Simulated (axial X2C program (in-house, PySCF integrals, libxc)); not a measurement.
**Relativistic diatomic calculation, with input and output: AtCl⁻**

AtCl⁻. The reference is closed-shell AtCl; the roots are the vertical energy changes on adding an electron to it, which gives states of AtCl⁻. The distance is the PBE0 minimum at charge 0. Computed at this level: EOM-EA-CCSD, two-component X2C with atomic mean-field Coulomb and Gaunt terms, At dyall-acv3z, Cl dyall-av3z (cores contracted) (axial X2C program (in-house, PySCF integrals, libxc)).

### Input file
```
{"zs": [85, 17], "q": -1, "bas": ["dyall-acv3z", "dyall-av3z"], "r0": 2.46, "eom": "ea", "thr": -1.0, "nmax": 92, "grid": [1, 0.96, 1.045, 0.92, 1.09, 1.15], "rq": 0}
```

The line is the task of a batch: nuclear charges, charge, bases, a first guess of the distance and further settings. This report covers the levels named above. The log is that of the reference distance 2.485 Å.

The run was one of a batch that the task file lists, launched with:
```bash
python <driver script> task.json out
```

### Log
```
two-component X2C + atomic mean field  HF
basis functions 226  fitting functions 1215  grid points 5081
iter        total energy     max residual
   1     -23338.347522639     1.69e+01
   2     -23339.264818288     2.19e-02
   3     -23339.267521917     5.10e-03
   4     -23339.267801916     1.43e-03
   5     -23339.267839577     2.47e-04
   6     -23339.267844909     1.05e-04
   7     -23339.267846397     3.68e-05
   8     -23339.267846666     1.80e-05
   9     -23339.267846708     7.33e-06
  10     -23339.267846712     3.06e-06
  11     -23339.267846713     1.22e-06
converged
one-electron -32455.11455921  Coulomb 9273.76614039  exact exchange -442.58386372  xc functional 0.00000000  nuclear repulsion 307.71069206  atomic mean-field constant -23.04625624
correlated 14  virtual 262  natural virtual 92  E(MP2) -0.321897616  MP2 remainder -0.043655163
iter   CCSD correlation   residual
   1     -0.297360530   1.12e-01
   2     -0.304745961   4.14e-02
   3     -0.306067972   1.57e-02
   4     -0.306082374   5.88e-03
   5     -0.306108310   2.00e-03
   6     -0.306109760   7.29e-04
   7     -0.306109487   2.62e-04
   8     -0.306112352   1.24e-04
   9     -0.306111782   6.50e-05
  10     -0.306111528   3.28e-05
  11     -0.306111216   1.71e-05
  12     -0.306111160   7.81e-06
  13     -0.306111140   3.76e-06
(T) -0.011434289796667073  T1 0.0164  D1 0.0355  max T2 0.045
EOM-EA-CCSD roots
2*Omega      energy/Eh   energy/eV  one-particle weight
    1      -0.04995273     -1.3593      0.950
    1       0.03256583      0.8862      0.980
    1       0.04802658      1.3069      0.990
    1       0.05541494      1.5079      0.987
    1       0.09676102      2.6330      0.982
    3       0.05227302      1.4224      0.992
    3       0.11641861      3.1679      0.977
    3       0.12474255      3.3944      0.010
    3       0.15104430      4.1101      0.972
    5       0.14731668      4.0087      0.910
    5       0.15851153      4.3133      0.069
    7       0.17664840      4.8068      0.000
```

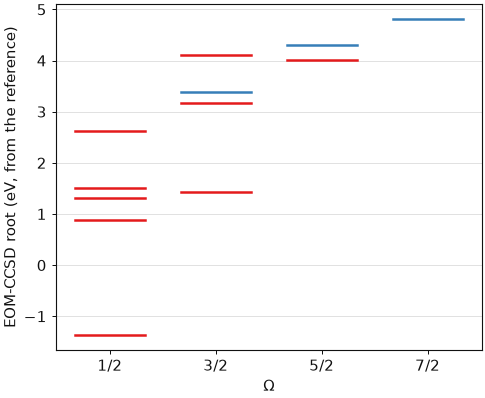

**Figure 1.** EOM-CCSD roots by Ω at 2.48 Å; roots whose one-particle weight is under 0.8 have the second colour. The lowest has Ω = 1/2 and lies at −1.359 eV, with one-particle weight 0.95. 3 of the 12 roots are less well described at this level.

### Summary

- outcome: converged
- HF energy of the reference AtCl: −23339.26785 hartree
- MP2 energy of the reference AtCl: −23339.58974 hartree
- CCSD energy of the reference AtCl (with the MP2 share of the virtual spinors left out of the coupled-cluster step): −23339.61761 hartree
- CCSD(T) energy of the reference AtCl: −23339.62905 hartree
- T1 diagnostic (spinor form; for a closed shell √2 times the usual value): 0.016
- hardware: 1 thread of Intel Xeon @ 2.90GHz (Ice Lake), 16 GiB of memory available, shared host
- wall time: 18 s
- peak memory: 0.91 GiB
